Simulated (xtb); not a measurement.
# GFN1-xTB run of C2H2N2Se (SMILES c1nnc[se]1)

What is the energy change on altering one bond length of C2H2N2Se at GFN1-xTB? 

The calculation is run with xtb 6.7.1.

10 further runs of the same task are left out: 10 set aside as unsound or not needed.

**1. The molecule**

The species is C2H2N2Se (7 atoms), meant as a singlet with charge 0. As SMILES, `c1nnc[se]1`. The shape comes from GFN2-xTB, which is rough for such elements, and wasn't checked as a minimum.

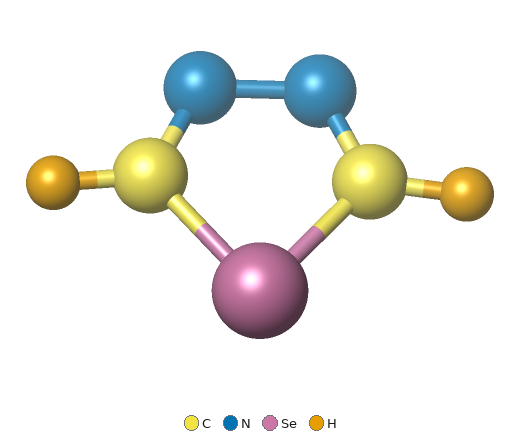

The structure, seen from a chosen angle (carbon yellow, nitrogen blue, selenium pink, hydrogen amber).

**2. Energy and gradient at GFN1-xTB**

File .CHRG:

```
0
```

File .UHF:

```
0
```

File coord:

```
$coord
     -1.076199027974      1.267136955607      1.584856608940  c
     -1.903558919858     -0.937946664697      1.049383814266  n
     -0.624592278711     -2.176964495569     -0.689504371092  n
      1.278739874012     -1.013989243952     -1.615961500951  c
      1.815535476973      2.243199396237     -0.262898698458  se
     -1.960118422768      2.454640852321      2.975279296917  h
      2.470193298327     -1.836076799948     -3.041174046883  h
$end
```

Started as:

```console
$ xtb coord --gfn 1 --grad > out.txt
```

Log:

```text
* xtb version 6.7.1
[...]
          :  # basis functions                  30          :
[...]
          :  # electrons                        26          :
[...]
          :  Hamiltonian                  GFN1-xTB          :
[...]
          :  net charge                          0          :
          :  unpaired electrons                  0          :
[...]
   *** convergence criteria satisfied after 9 iterations ***
[...]
         ::                     SUMMARY                     ::
         :::::::::::::::::::::::::::::::::::::::::::::::::::::
         :: total energy             -14.979548777228 Eh    ::
         :: gradient norm              0.046781933393 Eh/a0 ::
         :: HOMO-LUMO gap              3.557242231433 eV    ::
         ::.................................................::
         :: SCC energy               -15.118271476626 Eh    ::
         :: -> electrostatic           0.019755780756 Eh    ::
         :: repulsion energy           0.141378821723 Eh    ::
         :: dispersion energy         -0.002656122324 Eh    ::
         :: halogen bond corr.         0.000000000000 Eh    ::
         :: add. restraining           0.000000000000 Eh    ::
         :: total charge               0.000000000000 e     ::
         :::::::::::::::::::::::::::::::::::::::::::::::::::::
[...]
        13        2.0000           -0.4149746             -11.2920 (HOMO)
        14                         -0.2842484              -7.7348 (LUMO)
[...]
     #   Z sym  total        # sym  WBO       # sym  WBO       # sym  WBO
 ---------------------------------------------------------------------------
     1   6 c    3.957 --     2 n    1.726     5 se   1.121     6 h    0.982
     2   7 n    3.094 --     1 c    1.726     3 n    1.186     5 se   0.123
     3   7 n    3.094 --     4 c    1.726     2 n    1.186     5 se   0.123
     4   6 c    3.957 --     3 n    1.726     5 se   1.121     7 h    0.982
     5  34 se   2.495 --     4 c    1.121     1 c    1.121     2 n    0.123
                             3 n    0.123
     6   1 h    1.015 --     1 c    0.982
     7   1 h    1.015 --     4 c    0.982
 ---------------------------------------------------------------------------
[...]
          | TOTAL ENERGY              -14.979548777228 Eh   |
          | GRADIENT NORM               0.046781933393 Eh/α |
          | HOMO-LUMO GAP               3.557242231433 eV   |
           -------------------------------------------------
[...]
```

Standard error:

```text
normal termination of xtb
```

It took 0.029 s on 1 thread of Intel Xeon 6975P-C (Granite Rapids), shared host.

**3. The distorted shape**

.CHRG is that of step 2.

.UHF is that of step 2.

File coord:

```
$coord
     -1.671967314107      1.678209079496      2.297512014785  c
     -2.499327205990     -0.526874540807      1.762039220111  n
     -1.220360564844     -1.765892371679      0.023151034753  n
      0.682971587879     -0.602917120062     -0.903306095106  c
      1.219767190841      2.654271520127      0.449756707387  se
     -2.555886708900      2.865712976211      3.687934702762  h
      2.470193298327     -1.836076799948     -3.041174046883  h
$end
```

Started as:

```console
$ xtb coord --gfn 1 --grad > xtb.out
```

Log:

```text
* xtb version 6.7.1
[...]
          :  # basis functions                  30          :
[...]
          :  # electrons                        26          :
[...]
          :  Hamiltonian                  GFN1-xTB          :
[...]
          :  net charge                          0          :
          :  unpaired electrons                  0          :
[...]
   *** convergence criteria satisfied after 11 iterations ***
[...]
         ::                     SUMMARY                     ::
         :::::::::::::::::::::::::::::::::::::::::::::::::::::
         :: total energy             -14.902537699413 Eh    ::
         :: gradient norm              0.128858643800 Eh/a0 ::
         :: HOMO-LUMO gap              3.547536015052 eV    ::
         ::.................................................::
         :: SCC energy               -15.022659236885 Eh    ::
         :: -> electrostatic           0.019201019135 Eh    ::
         :: repulsion energy           0.122970966538 Eh    ::
         :: dispersion energy         -0.002849429067 Eh    ::
         :: halogen bond corr.         0.000000000000 Eh    ::
         :: add. restraining           0.000000000000 Eh    ::
         :: total charge              -0.000000000000 e     ::
         :::::::::::::::::::::::::::::::::::::::::::::::::::::
[...]
        13        2.0000           -0.4162052             -11.3255 (HOMO)
        14                         -0.2858356              -7.7780 (LUMO)
[...]
     #   Z sym  total        # sym  WBO       # sym  WBO       # sym  WBO
 ---------------------------------------------------------------------------
     1   6 c    3.957 --     2 n    1.720     5 se   1.120     6 h    0.982
     2   7 n    3.100 --     1 c    1.720     3 n    1.170     5 se   0.122
     3   7 n    3.086 --     4 c    1.740     2 n    1.170     5 se   0.117
     4   6 c    3.915 --     3 n    1.740     5 se   1.119     7 h    0.920
     5  34 se   2.509 --     1 c    1.120     4 c    1.119     2 n    0.122
                             3 n    0.117
     6   1 h    1.015 --     1 c    0.982
     7   1 h    1.003 --     4 c    0.920
 ---------------------------------------------------------------------------
[...]
          | TOTAL ENERGY              -14.902537699413 Eh   |
          | GRADIENT NORM               0.128858643800 Eh/α |
          | HOMO-LUMO GAP               3.547536015052 eV   |
           -------------------------------------------------
[...]
```

Standard error:

```text
normal termination of xtb
```

It took 0.029 s on 1 thread of Intel Xeon 6975P-C (Granite Rapids), shared host.

**4. Outcome**

At GFN1-xTB:

| quantity | value |
| --- | --- |
| first shape: total energy | -14.97955 Eh |
| first shape: dipole moment | 4.08 D |
| first shape: HOMO energy | -11.29 eV |
| first shape: LUMO energy | -7.73 eV |
| first shape: HOMO–LUMO gap | 3.56 eV |
| first shape: dispersion energy | -6.97 kJ/mol |
| first shape: largest force on an atom | 1.256 eV/Å |
| distorted shape: total energy | -14.90254 Eh |
| distorted shape: dipole moment | 4.11 D |
| distorted shape: HOMO energy | -11.33 eV |
| distorted shape: LUMO energy | -7.78 eV |
| distorted shape: HOMO–LUMO gap | 3.55 eV |
| distorted shape: dispersion energy | -7.48 kJ/mol |
| distorted shape: largest force on an atom | 4.899 eV/Å |
| energy change with the C4–H7 bond stretched from 1.075 to 1.612 Å | 2.096 eV |

In words: With the C4–H7 bond stretched from 1.075 to 1.612 Å the energy rises by 2.10 eV (202 kJ/mol). The first shape isn't relaxed at this level, so the change isn't measured from a minimum. The largest force (first shape) is 1.26 eV/Å: the shape isn't a stationary point for this species at this level. Mulliken charges (first shape) run from -0.19 on N2 to +0.12 on C4. Mulliken charges (distorted shape) run from -0.19 on N3 to +0.12 on C4.
